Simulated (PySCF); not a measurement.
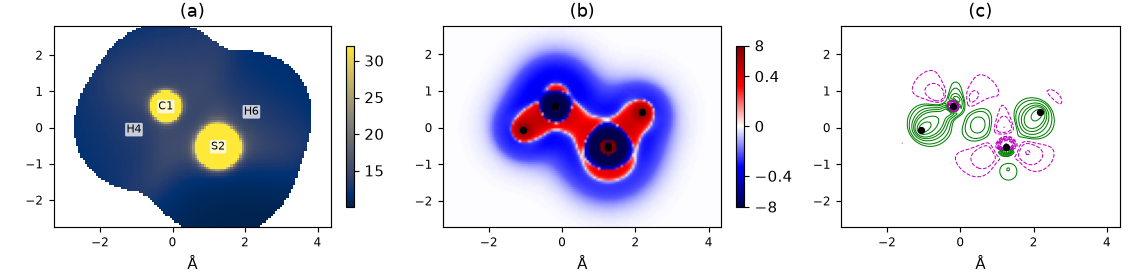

C2H4OS, SMILES `CS.[C-]#[O+]`. Three fields in the plane of C1, S2, H4 and H6. (b): red positive, blue negative. (c): solid green lines positive, dashed magenta lines negative.

Method: B3LYP/def2-TZVP; geometry: GFN2-xTB; program: PySCF. The pair's geometry is semi-empirical, so its contact may be too short or too long. GFN2-xTB bond lengths at metals and heavier atoms can be off by up to 0.1 Å and shapes distorted, which carries into these values.

Input

```python
import numpy as np
from pyscf import gto, scf, dft
from pyscf.scf import atom_ks, atom_hf
from scipy.linalg import block_diag

def solve(mol, dm0=None, hcore=None):
    mf = (dft.UKS if mol.spin else dft.RKS)(mol, xc='b3lyp')
    mf.grids.level = 3
    mf = mf.density_fit(auxbasis='def2-universal-jkfit')
    mf.conv_tol, mf.max_cycle = 1e-8, 80
    if hcore is not None:
        mf.get_hcore = lambda *args: hcore
    mf.kernel(dm0)
    if not mf.converged:
        mf = mf.newton().run(mf.mo_coeff, mf.mo_occ, max_cycle=30)
    assert mf.converged, 'SCF not converged'
    return mf

mol = gto.M(atom='''
C     -1.55309     0.90686     0.07187
S     -0.72923    -0.71580     0.06421
H     -0.92697     1.61920    -0.45661
H     -1.65510     1.19624     1.11270
H     -2.53232     0.81792    -0.38650
H     -0.75695    -0.88252    -1.25634
C      1.43243     0.48229    -0.38893
O      2.28286     0.04588     0.23272
''', basis='def2-tzvp', charge=0, spin=0, verbose=4)
mf = solve(mol)
mf.analyze()
# spherically averaged free atoms, for the promolecule
atm = atom_ks.get_atm_nrks(mol, xc='b3lyp')
pro = block_diag(*[(atm[a[0]][2] * atm[a[0]][3]) @ atm[a[0]][2].T for a in mol._atom])
np.savez('result.npz', e=mf.e_tot, c=mf.mo_coeff, occ=mf.mo_occ, eps=mf.mo_energy, pro=pro, dip=mf.dip_moment(verbose=0), s2=mf.spin_square()[0])
```

Command:

```sh
OMP_NUM_THREADS=1 python input.py
```

The run took 40 s on 1 thread of Intel(R) Xeon(R) Processor @ 2.50GHz (Skylake/Cascade Lake), with other jobs on the host, peak memory 0.56 GiB.

Partitions, critical points and surface values were worked out afterwards from this run's density.

Q: The panels show, in some order, the deformation density, negative Laplacian of the density (−∇²ρ) and average local ionisation energy. Which is which?

A: (a) is the average local ionisation energy: it is high near the heavier nuclei and lowest where loosely bound electrons reach out. (b) is the negative Laplacian of the density (−∇²ρ): shells alternate in sign around each nucleus and valence concentrations outline the bonding and non-bonding pairs. (c) is the deformation density: it has both signs, with gains where valence electrons gather and losses around them.
